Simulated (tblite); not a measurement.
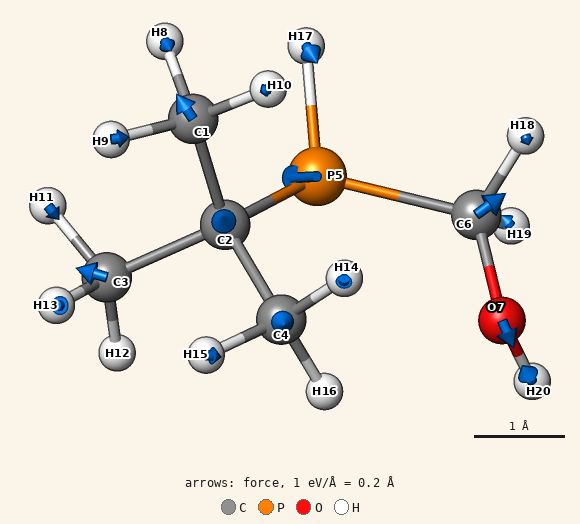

Starting geometry of C₅H₁₃OP with the computed forces as blue arrows. Style: ball-and-stick. Shown at a tilt.

All numbers below come from GFN2-xTB geometry optimisation, gas phase in tblite. 

Is this structure relaxed? If not, where do the atoms go?

Answer. It isn't relaxed: the largest force vector, on P5, is 4.13 eV/Å. The final displacements have little in common with the starting forces (cosine between the two patterns 0.13). The largest move after the best rigid fit is that of H17, 1.16 Å. Largest moves by element: H 1.16 Å, P 0.78 Å, O 0.73 Å, C 0.48 Å. Among the contacts that change: C2–P5 1.821 → 1.893 Å, P5–H17 1.465 → 1.402 Å, P5–C6 1.824 → 1.879 Å, C1–H8 1.126 → 1.090 Å. Bond angles that change, for instance: C6–P5–H17 108.6° → 93.2°, C2–P5–C6 116.3° → 102.9°, C2–P5–H17 108.7° → 95.4°. Among other motions, groups turn about C6–O7 by about 55°. The energy falls by 1.587 eV in 144 geometry steps. The run took 1.6 s on 1 thread of Arm Neoverse N1 (shared host).
